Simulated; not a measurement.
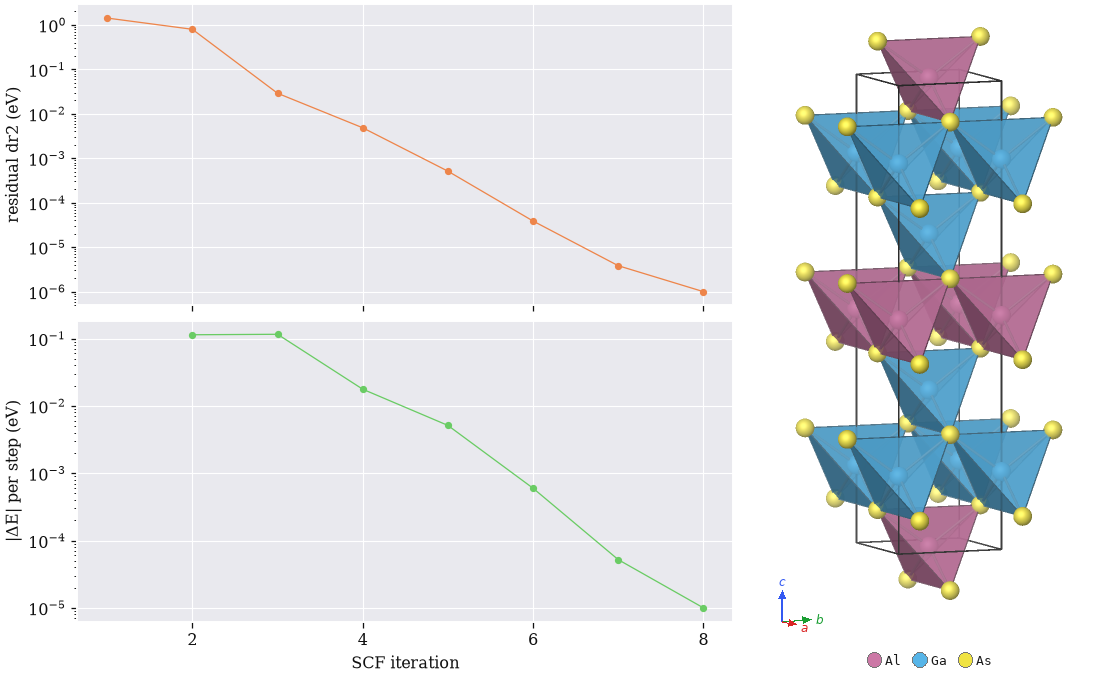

Beside the plot: the structure in its conventional cell.

The plot shows the SCF iterations of a calculation: density residual dr2, step-to-step change of the Harris–Foulkes energy.

AlGa2As3 (6 atoms in the cell), run with an electronic-structure code.

```
crystal:
  lattice:
    - [-2.0296949622, 2.0296949622, 8.6074886685]
    - [2.0296949622, -2.0296949622, 8.6074886685]
    - [2.0296949622, 2.0296949622, -8.6074886685]
  atoms:
    - { symbol: Al, position: [0.5, 0.5, 0.0] }
    - { symbol: Ga, position: [0.8334412798, 0.8334412798, 0.0] }
    - { symbol: Ga, position: [0.1665587202, 0.1665587202, 0.0] }
    - { symbol: As, position: [0.4172482659, 0.9172482659, 0.5] }
    - { symbol: As, position: [0.0827517341, 0.5827517341, 0.5] }
    - { symbol: As, position: [0.75, 0.25, 0.5] }
basis:
  ecutwfc: 420
  ecutrho_ratio: 6
kpoints:
  mp_grid: { grid: [10, 10, 10] }
hamiltonian:
  xc: pbe
  pseudopotentials: { kind: paw_fr }
scf:
  occupations: { method: gaussian, width: 0.02 }
output:
  forces: true
  eigenvalues: true
  stress: true
magnetization:
  noncollinear: true
  spin_orbit: true
```

Run as:
```bash
dft run input.yaml --threads 1 --pin off --max-ram 2560MiB --backend cpu --events-out ev --progress --plain --runs-dir out
```

### How did this run end?

It did not finish: the time limit cut it off after 8 iterations. The residual is still falling at the last step (down to 10⁻⁶).

Cost: the run behind this (6 atoms in its input) was stopped at its time limit after 6.2 min of wall time on one thread of Arm Neoverse V2, with a peak memory of 2.1 GiB. The host was shared with other jobs. The program was a development build.
